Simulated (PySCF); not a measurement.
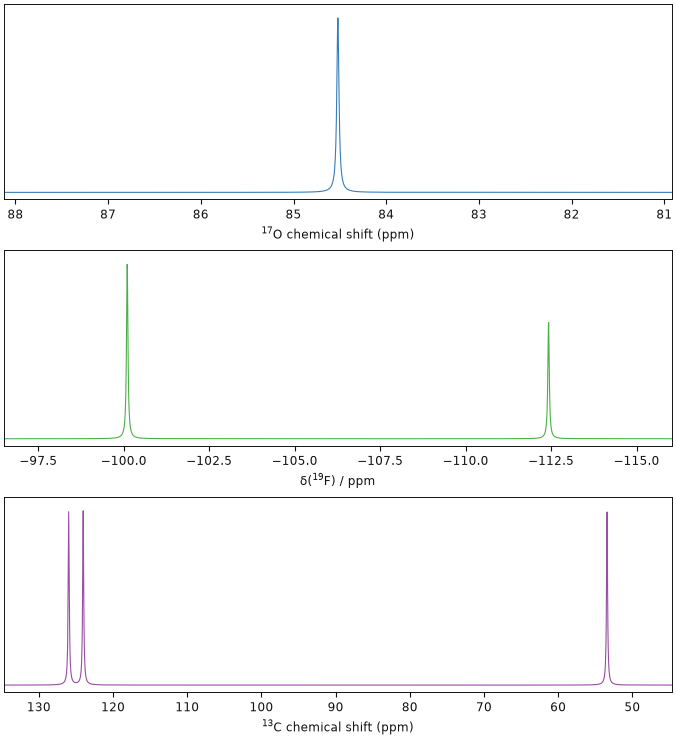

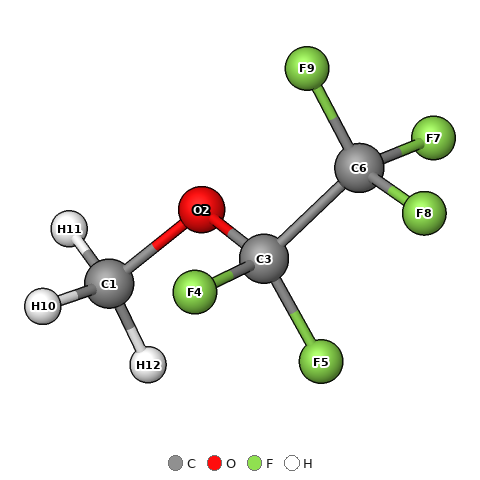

Spectrum and numbered structure of C₃H₃F₅O (1,1,1,2,2-pentafluoro-2-methoxyethane), SMILES COC(F)(F)C(F)(F)F. GIAO shifts, PBE0/pcSseg-1, PySCF 2.14.0, at a GFN2-xTB geometry (no frequency check), against H₂O for ¹⁷O, CFCl₃ for ¹⁹F and TMS for ¹³C computed at the same level (¹⁷O: a single water molecule, while the usual scale starts at liquid water and gives values some tens of ppm lower; ¹⁹F: this reference is a hard case for the method, so all values can be off together by tens of ppm, and differences between signals are safer). Gas phase, fully decoupled, line heights follow the number of nuclei, widths are arbitrary (no quadrupolar broadening); values of one conformer, averaged over methyl-type rotors and exact or near symmetry; other conformers aren't averaged in.

Where does the ¹⁷O line lie?

At 84.5 ppm (O2).

Which atoms give which ¹⁹F line?

```csv
δ (ppm),nuclei,atoms
−100.1,3,"F7, F8, F9"
−112.4,2,"F4, F5"
```

Assign the ¹³C signals to the numbered atoms.

```csv
δ (ppm),nuclei,atoms
126.0,1,C6
124.0,1,C3
53.4,1,C1
```

The order of signals that lie close, as those under 2 ppm apart, is within the error of the method.

Caveats: the tight-binding geometry is rougher than a DFT one and adds to the error.

Timing: the PBE0/pcSseg-1 NMR shielding run behind this (12 atoms in its input) took 20 s of wall time on one thread of Arm Neoverse V1, with a peak memory of 0.74 GiB. The host was shared with other jobs.
